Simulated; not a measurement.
## ZnH2 (model cell, started as CdI2 type): from the cell to its phonons

How does ZnH2 (model cell, started as CdI2 type) vibrate, and is this structure a minimum?

Main program and level: unnamed code; DFT PBEsol, scalar-relativistic, plane waves, PAW.

The structure was built from a prototype and need not be the compound's stable phase.

### Step 1. The structure

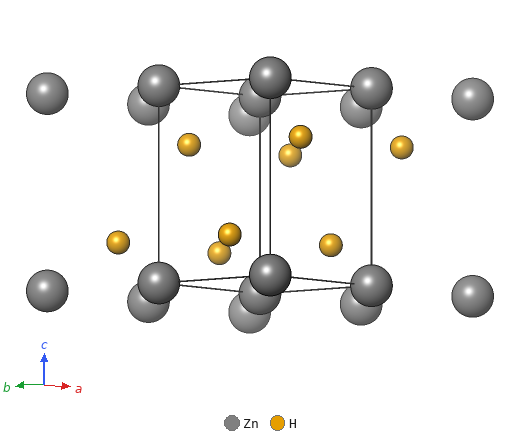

The starting structure, seen from a free direction (zinc grey, hydrogen orange). 2×2×1 cells are drawn. Some periodic images of atoms are drawn too.

### Step 2. Coarse relaxation

The start is far from rest, so a relaxation with loose tolerances brings it close first.

input.yaml

```yaml
crystal:
  lattice:
    - [3.103, 0.0, 0.0]
    - [-1.5515, 2.68728, 0.0]
    - [0.0, 0.0, 5.02686]
  atoms:
    - { symbol: Zn, position: [0.0, 0.0, 0.0] }
    - { symbol: H, position: [0.333333, 0.666667, 0.25] }
    - { symbol: H, position: [0.666667, 0.333333, 0.75] }
kpoints:
  mp_grid: { grid: [9, 9, 4] }
hamiltonian:
  xc: pbesol
scf:
  occupations: { method: gaussian, width: 0.1 }
output:
  forces: true
  stress: true
  eigenvalues: true
relax:
  adjacent_minimum: "off"
  f_tol: 0.05
  max_steps: 80
  cell: { stress_tol: 0.5 }
```

Started as:

```sh
$ dft run input.yaml --threads 4 --pin off --max-ram 7168MiB --backend cpu --events-out ev --progress --plain --runs-dir out
```

Numbers of over 12 decimals in the logs are rounded to 6 here.

The log of the run:

```text
[...]
F+E_penalty+E_count = -3311.40349855 eV   max|allowed force component| = 6.391e-3 eV/Å   (the final SCF, on the basis selected at the relaxed cell)
  cell:  # Å, volume = 28.2510 Å³
    - [2.737069, 0, -1.001233259026842e-16]
    - [-1.368535, 2.370372, 5.0061662951342104e-17]
    - [-1.6219969223220303e-16, 0, 4.354438]
  atoms:
    - { symbol: Zn, position: [0, 0, 0.0] }
    - { symbol: H, position: [0.333333, 0.666667, 0.226251] }
    - { symbol: H, position: [0.666667, 0.333333, 0.773749] }
[key lines of the parts left out:]
SCF converged after 5 iterations
Free energy (F): -3311.403499 eV
Fermi energy:    5.105834 eV
P = ⅓ Tr σ = -0.0813 GPa (-0.813 kbar)
```

It took 8.5 s on 4 threads of Arm Neoverse N1, shared host; peak memory 0.31 GiB.

Relaxation path:

| step | energy less that of the first step (eV) | largest force component (eV/Å) | pressure (GPa) | volume (Å³) |
| --- | --- | --- | --- | --- |
| 1 | 0.0000 | 1.2278 | -14.24 | 41.92 |
| 2 | -0.7619 | 0.5173 | -9.47 | 36.70 |
| 3 | -0.9922 | 0.0058 | -2.46 | 32.65 |
| 4 | -1.0100 | 0.0346 | 1.10 | 30.28 |
| 5 | -1.0126 | 0.0029 | -0.20 | 30.67 |
| 6* | -1.0066 | 0.0015 | -0.29 | 30.67 |
| 7 | -1.0080 | 0.0034 | -0.28 | 30.33 |
| 8 | -1.0139 | 0.0200 | 0.06 | 28.72 |
| 9 | -1.0152 | 0.0122 | 0.24 | 27.56 |
| 10 | -1.0150 | 0.0060 | -0.05 | 28.25 |
| 11* | -1.0126 | 0.0064 | -0.08 | 28.25 |

Relaxation steps marked * repeat the geometry before them on a plane-wave basis chosen anew for their cell, so energy and pressure can jump there.

Forces are held to the 12 operations that the run works with; a distortion that breaks them can't arise in this run.

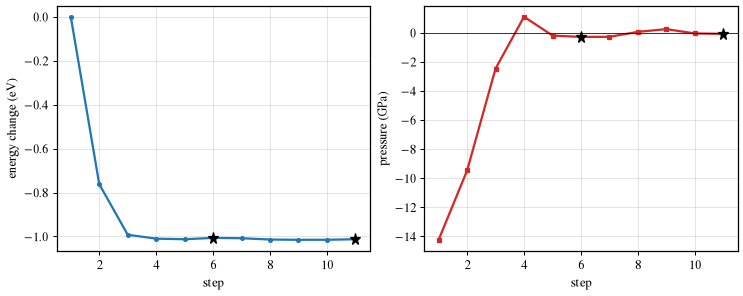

Energy and pressure along the relaxation. Stars mark steps on a basis chosen anew.

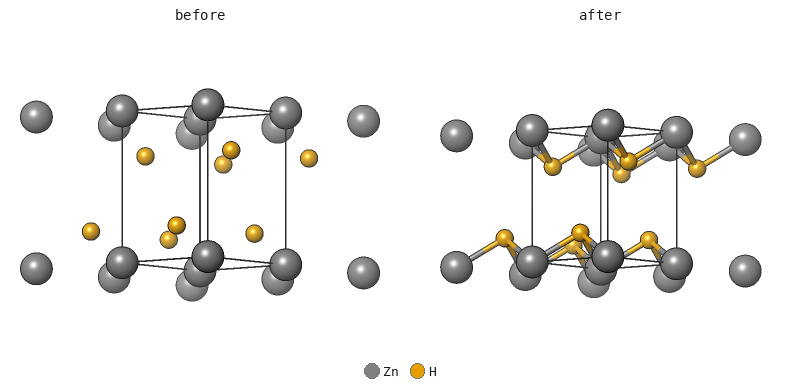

The structure before and after the relaxation, drawn at the same scale. Bonds to atoms that aren't drawn are left out.

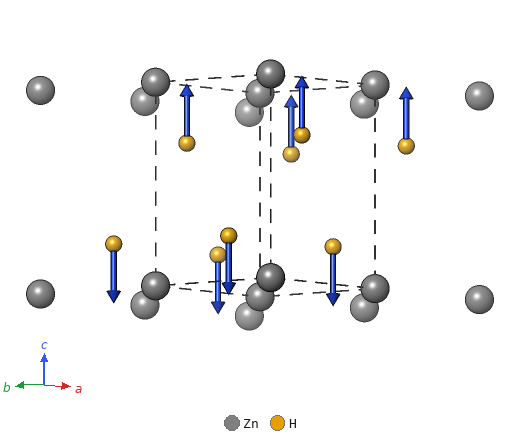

Displacements in the relaxation, exaggerated, measured against the changing cell; the longest in the cell stands for 0.10 Å. 2×2×1 cells are drawn. Some periodic images of atoms are drawn too.

```
     cell as run  before  after   change
           a (Å)   3.103  2.737  -11.8 %
           b (Å)   3.103  2.737  -11.8 %
           c (Å)   5.027  4.354  -13.4 %
volume (Å³/atom)   13.97   9.42  -32.6 %
```

The atoms that moved most (Å, as changes of fractional coordinates times the final cell):

```csv
atom,dx,dy,dz,length
H3,0.000,0.000,0.103,0.103
H2,0.000,0.000,-0.103,0.103
```

Final coordinates:

```
Zn H
1.0
     2.73707    0.00000    0.00000
    -1.36853    2.37037    0.00000
     0.00000    0.00000    4.35444
Zn H
1 2
Direct
  0.00000 0.00000 0.00000
  0.33333 0.66667 0.22625
  0.66667 0.33333 0.77375
```

A gap read on the k-mesh alone can miss the band edges.

Numbers from this step:

```yaml
pressure: -0.08130 GPa
gap_on_the_k_mesh: 1.848 eV
volume_per_atom: 9.417 Å³
direct_gap_on_mesh: 3.356 eV
```

In this step the volume went from 13.97 to 9.42 Å³/atom.

### Step 3. Relaxation

The cell and atoms are relaxed, since residual forces and stress would shift the frequencies.

input.yaml

```yaml
crystal:
  lattice:
    - [2.7370693477, 0.0, 0.0]
    - [-1.3685346738, 2.370371587, 0.0]
    - [0.0, 0.0, 4.3544375156]
  atoms:
    - { symbol: Zn, position: [0.0, 0.0, 0.0] }
    - { symbol: H, position: [0.3333333333, 0.6666666667, 0.2262507321] }
    - { symbol: H, position: [0.6666666667, 0.3333333333, 0.7737492679] }
kpoints:
  mp_grid: { grid: [12, 12, 6] }
hamiltonian:
  xc: pbesol
scf:
  occupations: { method: gaussian, width: 0.02 }
output:
  forces: true
  stress: true
  eigenvalues: true
relax:
  adjacent_minimum: "off"
  f_tol: 0.005
  max_steps: 80
  cell: { stress_tol: 0.05 }
```

The log of the run:

```text
[...]
Crystal: 3 atoms, lattice volume = 28.251 Å³
Basis set: ecut = 420 eV, 573 PW (Γ), exchange–correlation on 40×40×60 points (8 copies of the dense FFT grid, shifted against one another)
Bands: 11, of which v1, the nominal top of the filled ones, is band 7 counted from 1 (6 counted from 0)
Symmetry: 12 space group operations
[...]
k-points: 100 of 864
[...]
--- Relaxed structure (3 steps of the walk, 3 accepted, 1 SCFs on fresh bases) ---
[...]
cell:  # Å, volume = 27.9973 Å³
    - [2.737178, -2.8868696700950143e-11, 0]
    - [-1.368589, 2.370466, 0]
    - [0, 0, 4.314984]
  atoms:
    - { symbol: Zn, position: [0, 0, 0] }
    - { symbol: H, position: [0.333333, 0.666667, 0.227924] }
    - { symbol: H, position: [0.666667, 0.333333, 0.772076] }
[key lines of the parts left out:]
SCF converged after 5 iterations
Free energy (F): -3311.404011 eV
Fermi energy:    5.193324 eV
P = ⅓ Tr σ = 0.0132 GPa (0.132 kbar)
```

Wall time 4.2 s (4 threads); peak memory 0.33 GiB; 14 s of CPU time.

Relaxation path:

```csv
step,energy less that of the first step (eV),largest force component (eV/Å),pressure (GPa),volume (Å³)
1,0.0000,0.0047,-0.08,28.25
2,-0.0002,0.0006,-0.04,28.18
3,-0.0005,0.0025,0.02,28.00
4*,-0.0002,0.0025,0.01,28.00
```

Relaxation steps marked * repeat the geometry before them on a plane-wave basis chosen anew for their cell, so energy and pressure can jump there.

Forces are held to the 12 operations that the run works with; a distortion that breaks them can't arise in this run.

```csv
"conventional cell, symmetrised",before,after,change
a (Å),2.737,2.737,+0.0 %
b (Å),2.737,2.737,+0.0 %
c (Å),4.354,4.315,-0.9 %
volume (Å³/atom),9.42,9.33,-0.9 %
```

The relaxed structure:

```xyz
3
Lattice="2.7372 0.0000 0.0000 -1.3686 2.3705 0.0000 0.0000 0.0000 4.3150" Properties=species:S:1:pos:R:3 pbc="T T T"
Zn    0.0000    0.0000    0.0000
H     0.0000    1.5803    0.9835
H     1.3686    0.7902    3.3315
```

This step gave:

```
pressure           : 0.01320 GPa
gap on the k-mesh  : 1.797 eV
volume per atom    : 9.332 Å³
direct gap on mesh : 3.203 eV
```

In this step the volume went from 9.42 to 9.33 Å³/atom.

### Step 4. Relaxing to small forces for the phonons

Phonons need a cell at rest on their own settings, so the relaxation is repeated with tight tolerances on forces and stress, using the mesh and the filling of the phonon run that follows.

input.yaml

```yaml
crystal:
  lattice:
    - [2.7371780933, 0.0, 0.0]
    - [-1.3685890466, 2.3704657635, 0.0]
    - [0.0, 0.0, 4.314984493]
  atoms:
    - { symbol: Zn, position: [0.0, 0.0, 0.0] }
    - { symbol: H, position: [0.3333333333, 0.6666666667, 0.2279243488] }
    - { symbol: H, position: [0.6666666667, 0.3333333333, 0.7720756512] }
kpoints:
  mp_grid: { grid: [12, 12, 6] }
hamiltonian:
  xc: pbesol
scf:
  occupations: { method: fixed }
output:
  forces: true
  stress: true
  eigenvalues: true
  write_density: true
  write_potential: true
  elf: true
  volumetric_format: npy
relax:
  adjacent_minimum: "off"
  f_tol: 0.001
  max_steps: 60
  cell: { stress_tol: 0.01 }
```

The log of the run:

```text
[...]
Crystal: 3 atoms, lattice volume = 27.997 Å³
Basis set: ecut = 420 eV, 537 PW (Γ), exchange–correlation on 40×40×60 points (8 copies of the dense FFT grid, shifted against one another)
Bands: 11, of which v1, the nominal top of the filled ones, is band 7 counted from 1 (6 counted from 0)
Symmetry: 12 space group operations
[...]
k-points: 100 of 864
[...]
--- Relaxed structure (4 steps of the walk, 4 accepted, 1 SCFs on fresh bases) ---
[...]
cell:  # Å, volume = 27.9791 Å³
    - [2.737095, -2.8866647561809737e-11, 0]
    - [-1.368547, 2.370394, 0]
    - [0, 0, 4.312449]
  atoms:
    - { symbol: Zn, position: [0, 0, 0] }
    - { symbol: H, position: [0.333333, 0.666667, 0.228183] }
    - { symbol: H, position: [0.666667, 0.333333, 0.771817] }
[key lines of the parts left out:]
SCF converged after 4 iterations
Free energy (F): -3311.404011 eV
Fermi energy:    4.302211 eV
P = ⅓ Tr σ = -0.0015 GPa (-0.015 kbar)
```

The job ended after 5.5 s (4 threads; peak memory 0.33 GiB; 17 s of CPU time).

Little changed from the start: no atom moved by 0.005 Å and no cell edge by 0.1 %.

Numbers from this step:

| Item | Value |
| --- | --- |
| pressure | -0.001528 GPa |
| gap on the k-mesh | 1.795 eV |
| volume per atom | 9.326 Å³ |
| direct gap on mesh | 3.202 eV |

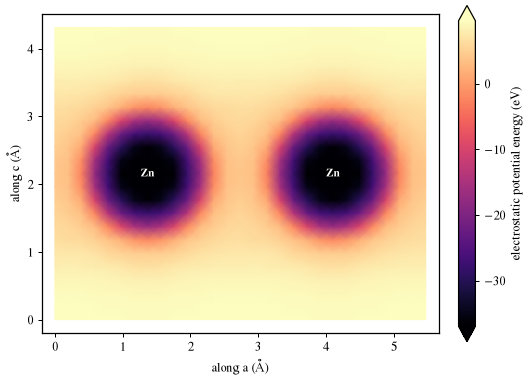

Electrostatic potential energy in the ac plane at fractional y = 0.000, with atoms of Zn within 0.2 Å of it. With pseudopotentials it is smooth inside the atoms' cores, unlike the true potential. The map starts off the cell's origin, so that atoms lie inside it.

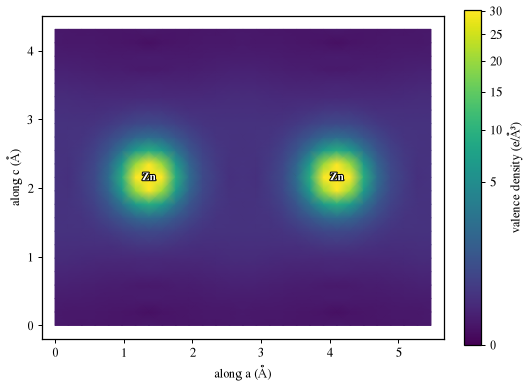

Valence density in the ac plane at fractional y = 0.000, with atoms of Zn within 0.2 Å of it. It is the smooth field of the valence electrons, not physical close to the nuclei. The map starts off the cell's origin, so that atoms lie inside it. The colour scale is stretched toward low values.

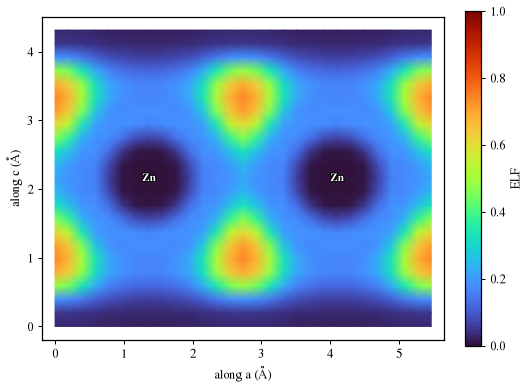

ELF in the ac plane at fractional y = 0.000, with atoms of Zn within 0.2 Å of it. It is the smooth field of the valence electrons, not physical close to the nuclei. The map starts off the cell's origin, so that atoms lie inside it.

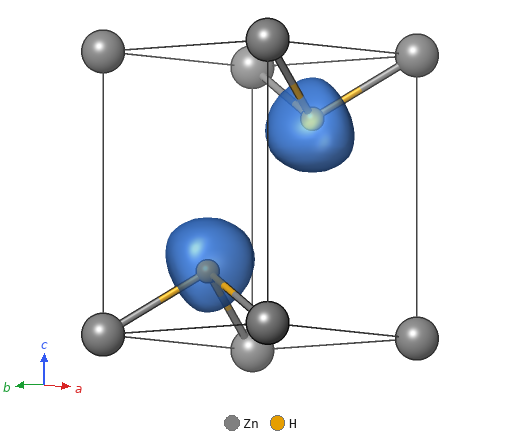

Surface of ELF = 0.85. Bonds to atoms that aren't drawn are left out.

The largest force component left is 0.044 meV/Å and the pressure is -0.002 GPa, within the tolerances set. The cell now holds 9.33 Å³/atom.

[end of part 1 of 3]

[Logs are printed without paths, hosts, clocks, repeated set-up lines and the standing remarks that a program may print on its own settings, such as how far it seeks lower states.]

[Hosts, paths, dates, database ids (printed as entryN), source tags and the programs' standing remarks are cut or masked in the printed files.]
